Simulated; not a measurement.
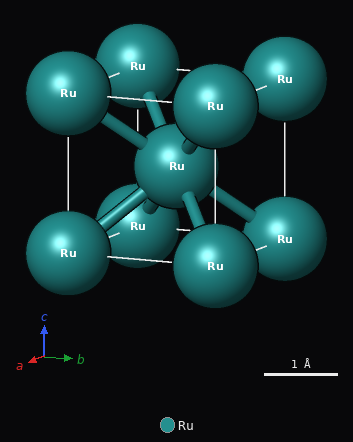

Figure 1. The structure (ball-and-stick view of the cell 2 times as large as that of the calculation, set on its symmetry axes, seen slightly off an axis). An atom can appear more than once, as a periodic image.

**Single-point calculation, with input and output: Ru**

Ru (1 atom in the cell), computed with DFT, PBEsol, PAW with the program's default frozen-core files, scalar-relativistic, no spin polarisation.

Its volume is 0.41 times that of the source entry. It belongs to a series of runs on one base structure; here: volume scaled by 0.411, to set the pressure.

### What the program printed
```
Engine: dft, x86_64-unknown-linux-gnu
Pseudopotentials: kind: paw
Pseudopotential: Ru, paw, valence charge 16, recommended cutoff 420 eV (normal), Ru.paw
Functional definition: PBEsol
  exchange = pbesol_x
  correlation = pbesol_c
Crystal: 1 atoms, lattice volume = 5.658 Å³
Basis set: ecut = 420 eV, 135 PW (Γ), exchange–correlation on 30×30×30 points (8 copies of the dense FFT grid, shifted against one another)
Bands: 12, of which v1, the nominal top of the filled ones, is band 8 counted from 1 (7 counted from 0)
Symmetry: 48 space group operations
Space group: Im-3m (ITA 229), of the structure as read, at distance tolerance 1.8e-5 Å
k-points: 413 of 13824
Non-local potential: Ru, projectors of the file, l = 0: 3, l = 1: 2, l = 2: 2, l = 3: 1
PAW form: soft (Blöchl's): semilocal exchange-correlation on the pseudo side does not see the compensation charge
PAW frozen core: Ru, regenerated for the run's functional, and the local potential with it (the file was generated under x = pbe(κ = 0.804, μ = 0.2195149727645171), c = pbe(β = 0.06672455060314922))
PAW one-centre angular grid: Ru, 590 points (default); XC on 64 Gauss nodes
Initial density: superposition of atomic densities (neutral atoms: chi_scale 0, normalization atom), corrected by the library's trained network
Initial wavefunctions: pseudopotential atomic-orbital guess
Functional: x = pbesol(κ = 0.804, μ = 0.12345679012345678), c = pbesol(β = 0.046)
SCF iter   1: F=—  HF=-6775.484617 eV  |F-HF|=—  |Δ(HF+E_count)|=         —  Δρ=8.59e0  dr2=1.86e3  ethr=1.77e-3  ⟨swp⟩=5.6  Hψ=72930  notcnv=0  defer=263
automatic band count: the SCF goes on with 16 bands, as 12 were too few: the levels above may hold too much charge
preconditioner: auto → none  [metal: Δε(μ)=0.014 eV  Ē_g=51.304 eV  σ=0.100 eV  W_gap=0.03  n_scr=0 (ndim 8)  ℏωp=62.4 eV  f_vac=0.396  D(μ)=0.40/eV (n_scr^D=0)]
SCF iter   2: F=—  HF=-5828.123333 eV  |F-HF|=—  |Δ(HF+E_count)|=    9.47e2  Δρ=2.61e0  dr2=9.15e1  ethr=1.77e-3  ⟨swp⟩=7.6  Hψ=35269  notcnv=0  defer=842
SCF iter   3: F=—  HF=-5791.772331 eV  |F-HF|=—  |Δ(HF+E_count)|=    3.64e1  Δρ=7.05e-1  dr2=4.52e0  ethr=1.77e-3  ⟨swp⟩=5.4  Hψ=23273  notcnv=0  defer=861
SCF iter   4: F=—  HF=-5793.302505 eV  |F-HF|=—  |Δ(HF+E_count)|=    1.53e0  Δρ=1.73e-2  dr2=6.81e-3  ethr=1.77e-3  ⟨swp⟩=3.3  Hψ=16388  notcnv=0  defer=844
SCF iter   5: F=—  HF=-5793.301831 eV  |F-HF|=—  |Δ(HF+E_count)|=   6.75e-4  Δρ=3.27e-3  dr2=1.30e-4  ethr=4.25e-5  ⟨swp⟩=2.2  Hψ=9725  notcnv=0  defer=844
SCF iter   6: F=—  HF=-5793.301942 eV  |F-HF|=—  |Δ(HF+E_count)|=   1.12e-4  Δρ=7.52e-4  dr2=1.24e-5  ethr=8.14e-7  ⟨swp⟩=2.3  Hψ=7917  notcnv=0  defer=844
SCF iter   7: F=—  HF=-5793.301939 eV  |F-HF|=—  |Δ(HF+E_count)|=   3.41e-6  Δρ=1.28e-4  dr2=3.05e-7  ethr=7.77e-8  ⟨swp⟩=2.2  Hψ=8581  notcnv=0  defer=844
SCF iter   8: F=-5793.301939 eV  HF=-5793.301939 eV  |F-HF|=8.64e-11  |Δ(HF+E_count)|=   7.40e-8  Δρ=2.51e-6  dr2=5.78e-11  ethr=6.25e-10  ⟨swp⟩=16.1  Hψ=60551  notcnv=0
SCF 1 converged in 8 iterations: F = -5793.301939 eV  dr2 = 5.78e-11
  greatest PAW one-centre occupation: 1.046 electrons in one spin orbital (limit 2), on the Ru atom at site 0 (counted from 0), in its partial waves of l = 1
SCF converged after 8 iterations
Free energy (F): -5793.301939 eV
Harris-Foulkes:  -5793.301939 eV  (|F-HF|=8.64e-11)
Internal energy: -5793.282992 eV  (E = F + TS)
E sigma→0 (E₀):  -5793.292465 eV
Entropy (-TS):   -0.018947 eV (-18.947 meV/atom)
Fermi energy:    61.906227 eV
--- Per-component energies (eV) ---
  E_band       = 480.921194
  E_kinetic    = 599.384853
  E_local      = -334.803903  (includes V_loc(G=0)·N_el)
  E_nonlocal   = 383.450781
  E_hartree    = 170.995173
  E_xc         = -208.286120
  E_vxc        = -263.657357  (∫ρ·V_xc dr)
  E_paw        = -3416.598684  (= ΣΔE_a)
  E_vpaw       = -245.443556  (= ΣTr[D̂ρ^β])
  E_aug_tail   = -0.000100  (compensation charges beyond the density's cutoff)
  E_ewald      = -2987.678290
  E_core_change = 0.253296  (= ΣΔE_core)
  E_smearing   = -0.018947  (= −TS)
  E_closure    = 0.000000  (closes the sum)
  Σ components = -5793.301939   (vs F -5793.301939, Δ=0.00e0)
--- Forces (eV/Å), atoms counted from 1 ---
  atom   1  Ru    -0.00000000     0.00000000     0.00000000
  max |Σ_I F_I| component: 1.25e-31 eV/Å
--- Stress (GPa, compression-positive) ---
     1937.540629       0.000000       0.000000
       -0.000000    1937.540629       0.000000
       -0.000000       0.000000    1937.540629
  P = ⅓ Tr σ = 1937.5406 GPa (19375.406 kbar)
--- Band table (eV; the first three rows and the last of 413) ---
  k-point 0: bands = ["-18.8865", "19.6764", "19.6764", "19.6764", "52.2095", "52.2095", "52.2095", "52.9981", "60.1718", "60.1718", "74.7775", "74.7775", "74.7775", "106.4104", "106.4104", "111.2583"]
  k-point 1: bands = ["-18.8291", "19.4364", "19.5989", "19.6695", "52.0596", "52.1827", "52.4477", "53.2512", "59.8471", "60.1482", "75.0257", "75.1352", "75.5007", "104.3668", "105.6082", "111.4686"]
  k-point 2: bands = ["-18.6593", "18.7463", "19.3749", "19.6479", "51.6370", "51.9444", "53.1494", "54.0941", "59.1266", "60.0941", "75.6577", "76.1011", "77.3632", "101.1512", "103.7935", "111.6580"]
  k-point 412: bands = ["-11.7363", "11.8067", "11.8067", "11.8067", "40.3950", "40.3950", "68.5875", "68.5875", "68.5875", "80.1757", "80.1757", "80.1757", "89.1689", "104.9478", "106.2217", "106.2217"]
```

### File rho_z.tsv
```
# z_ang	rho[e/angstrom^3]
# format = dft-planar-average/11
# lattice	-1.122555593	1.122555593	1.122555593
# lattice	1.122555593	-1.122555593	1.122555593
# lattice	1.122555593	1.122555593	-1.122555593
# sites	1
# site	44	0.000000000	0.000000000	0.000000000
0.000000	4.099409e0
0.129622	3.999207e0
0.259243	3.708482e0
0.388865	3.260583e0
0.518486	2.722541e0
0.648108	2.189932e0
0.777729	1.760211e0
0.907351	1.517241e0
1.036972	1.517241e0
1.166594	1.760211e0
1.296216	2.189932e0
1.425837	2.722541e0
1.555459	3.260583e0
1.685080	3.708482e0
1.814702	3.999207e0
```

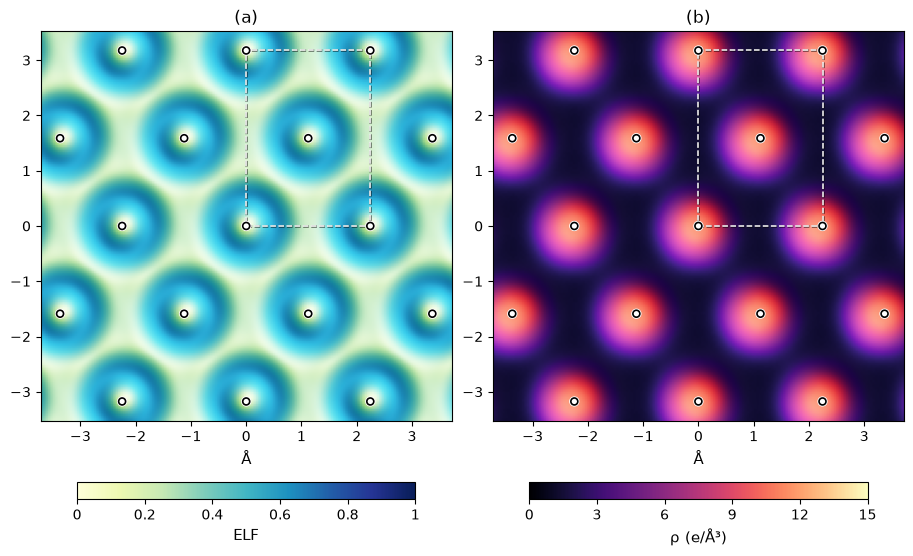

Figure 2. (a) electron localisation function; (b) valence charge density (pseudo) on the (110) plane of the conventional cell. Circles mark the nuclei in the plane (Ru). Atoms in the plane: Ru. Ru–Ru (1.94 Å): ρ is about 1.7 e/Å³ halfway; the ELF is about 0.25 at the midpoint (no localised pair between them). Away from the nuclei the density in this plane falls to 1 e/Å³ at its lowest. The strong features right at Ru lie inside the PAW spheres (semicore, d or f shells) and say nothing about bonding. In a PAW calculation such maps are meaningful between the atoms, not at the nuclei.

The run was set up as follows.

### Input file
```yaml
crystal:
  lattice:
    - [-1.1225555933, 1.1225555933, 1.1225555933]
    - [1.1225555933, -1.1225555933, 1.1225555933]
    - [1.1225555933, 1.1225555933, -1.1225555933]
  atoms:
    - { symbol: Ru, position: [0.0, 0.0, 0.0] }
kpoints:
  mp_grid: { grid: [24, 24, 24] }
scf:
  occupations: { method: fermi_dirac, width: 0.1 }
hamiltonian:
  xc: pbesol
  pseudopotentials: { kind: paw }
output:
  forces: true
  stress: true
  eigenvalues: true
  write_density: true
  write_potential: true
  elf: true
  volumetric_format: npy
```

Launched with:
```bash
dft run input.yaml --threads 1 --pin off --max-ram 3584MiB --backend cpu --events-out ev --progress --plain --runs-dir out
```

### Summary

| quantity | value |
| --- | --- |
| outcome | converged |
| space group (tolerance 0.01 Å) | Im-3m (229) |
| electrons treated | 16 |
| free energy | −5793.3019 eV |
| Fermi energy | 61.906 eV |
| pressure | 1937.54 GPa |
| largest force (length of the vector) | under 0.001 eV/Å |
| hardware | 1 thread of Intel Xeon (Granite Rapids), 32 GiB of memory available, shared host |
| wall time | 4.4 s |
| peak memory | 0.36 GiB |

### Remarks

The cell is under a pressure of 1938 GPa at this level, so it is not at its equilibrium volume.
